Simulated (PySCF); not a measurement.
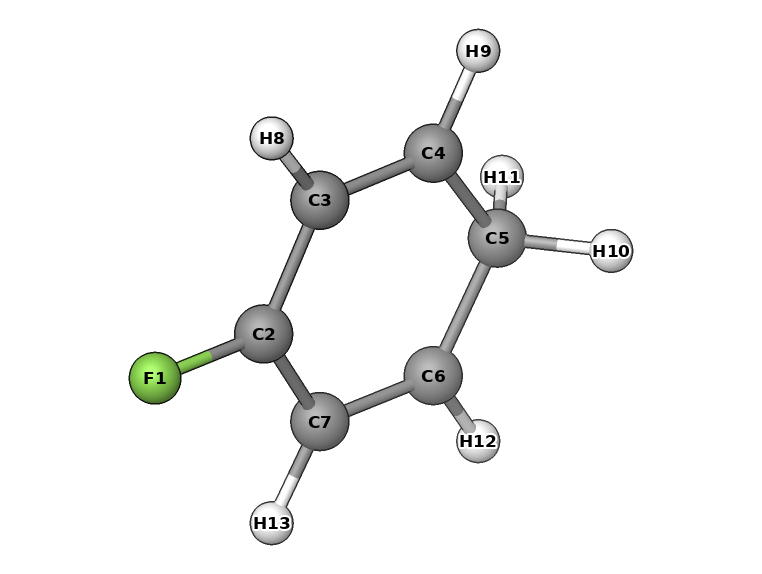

The atoms are numbered. State: charge +1, singlet. The geometry was computed by an optimisation with GFN2-xTB. No frequency run is at hand to confirm it as a minimum.

Which atoms are bonded, and how long are the bonds?

```tsv
bond	length (Å)
F1–C2	1.303
C2–C3	1.406
C2–C7	1.406
C3–C4	1.363
C3–H8	1.080
C4–C5	1.460
C4–H9	1.081
C5–C6	1.460
C5–H10	1.104
C5–H11	1.104
C6–C7	1.363
C6–H12	1.081
C7–H13	1.081
```

Timing: the TDDFT wB97X-D/def2-SVPD run behind this (13 atoms in its input) took 25 s of wall time on one thread of Arm Neoverse V2, with a peak memory of 0.78 GiB. The host was shared, so the time is rough.
